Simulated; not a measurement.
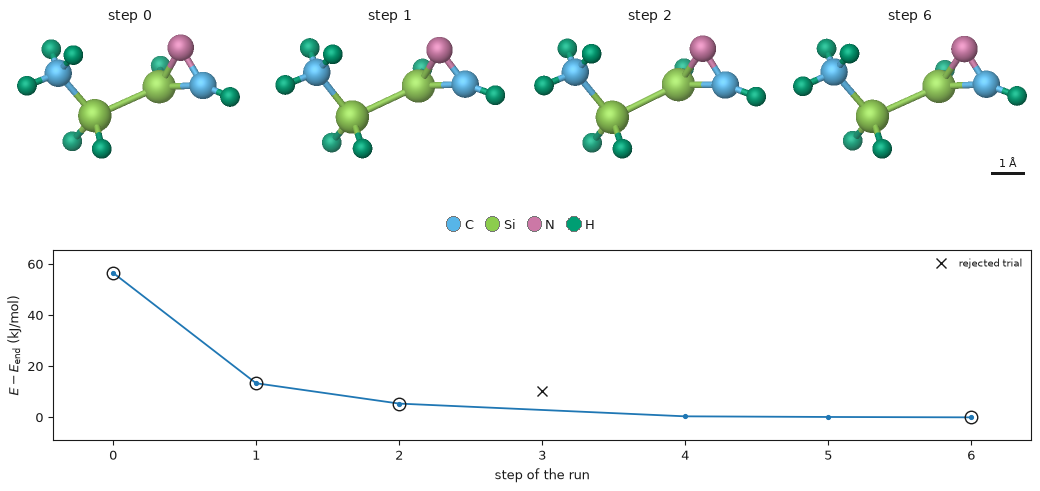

Frames of a relaxation of C₂H₇NSi₂ (coarse preliminary run), marked on the history of the run. The picture is a ball-and-stick view, seen at a tilt.

The start comes from a force field.

All numbers below come from an electronic-structure code, RKS PBE-D4/def2-SVP.

The input:
```yaml
crystal:
  periodic: [false, false, false]
  atoms:
    - {symbol: C, position_ang: [-1.426600, -0.214200, 1.244800]}
    - {symbol: Si, position_ang: [0.357000, -0.144800, 1.054100]}
    - {symbol: Si, position_ang: [0.940300, -0.491900, -1.110900]}
    - {symbol: C, position_ang: [1.245600, 0.915800, -2.115000]}
    - {symbol: N, position_ang: [-0.028200, 0.522000, -2.237000]}
    - {symbol: H, position_ang: [-1.769600, 0.008100, 2.273400]}
    - {symbol: H, position_ang: [-1.868000, -1.127600, 0.921900]}
    - {symbol: H, position_ang: [-1.909600, 0.631400, 0.626000]}
    - {symbol: H, position_ang: [0.962200, -1.170900, 1.973600]}
    - {symbol: H, position_ang: [0.899600, 1.159600, 1.569200]}
    - {symbol: H, position_ang: [0.897600, -1.869000, -1.637300]}
    - {symbol: H, position_ang: [1.776700, 1.726300, -2.528600]}
basis:
  gaussian: {orbitals: def2-SVP}
hamiltonian: {xc: pbe, dispersion: d4}
relax: {f_tol: 0.03, max_steps: 200}
```

Run as
```bash
dft run in.yaml --threads 4 --pin off --events-out ev --progress --plain --max-ram 10444MiB
```

Q: Describe the path.

A: Over 5 accepted moves (6 points after the start) the energy falls by 56.5 kJ/mol. The largest force component goes from 3.4 to 0.021 eV/Å. The line search rejected the trial step at point 3 of the run, counted from 0. H12 moves most after the best rigid fit: 0.23 Å. Largest moves by element: H 0.23 Å, N 0.17 Å, C 0.15 Å, Si 0.08 Å. Among the contacts that change: C1–Si2 1.795 → 1.894 Å, Si3–N5 1.798 → 1.886 Å, Si3–C4 1.756 → 1.828 Å, Si2–Si3 2.269 → 2.334 Å. Bond angles that change, for instance: C4–Si3–H11 123.3° → 117.4°, N5–Si3–H11 106.7° → 112.4°, H6–C1–H8 102.8° → 108.5°. From step 0 to 1: N5 moves most (0.20 Å), energy −43.2 kJ/mol. From step 1 to 2: N5 moves most (0.11 Å), energy −7.96 kJ/mol. From step 2 to 6: H8 moves most (0.07 Å), energy −5.38 kJ/mol.

```csv
step,"E − E(0), kJ/mol","largest force component, eV/Å",note
0,0.00,3.3794,
1,-43.19,2.2343,
2,-51.16,1.9146,
3,-46.31,2.6583,rejected
4,-56.14,0.1771,
5,-56.39,0.1492,
6,-56.54,0.0214,
```

Cost: the run behind this (12 atoms in its input) needed 8.5 s of wall time on 4 threads of Arm Neoverse V2. The host was shared, so the time is rough. The program was a development build.
